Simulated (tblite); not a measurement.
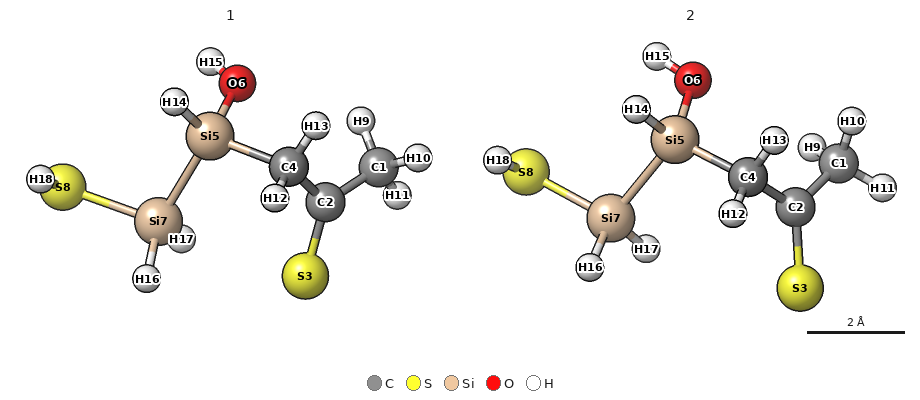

Two geometries of C3H10OS2Si2, drawn at one scale. One is the start of a relaxation, the other its converged end. Style: ball-and-stick. Shown face on.

Theory: GFN2-xTB geometry optimisation, gas phase (tblite 0.8.0). 

Q: Which one is relaxed?

A: Structure 1 is the relaxed one. The atom that moves furthest after the best rigid fit is H10 (0.96 Å). Largest moves by element: H 0.96 Å, S 0.80 Å, C 0.23 Å, Si 0.18 Å, O 0.11 Å. Near-neighbour distances that change, for instance: S3–Si7 4.222 → 3.270 Å, C4–Si5 1.851 → 1.928 Å, C2–C4 1.517 → 1.463 Å, C2–S3 1.687 → 1.638 Å. Bond angles that change, for instance: C4–Si5–O6 112.5° → 101.5°, Si7–Si5–H14 107.9° → 117.8°, S8–Si7–H17 108.4° → 98.6°. Among other motions, groups turn about C1–C2 by about 30°, C2–C4 by about 25°. After 126 geometry steps the energy has fallen by 44.3 kJ/mol.

Timing: the GFN2-xTB geometry optimisation behind this (18 atoms in its input) took 2.5 s of wall time on one thread of Arm Neoverse N1, with a peak memory of 0.18 GiB. The host was shared with other jobs, which can slow a run.
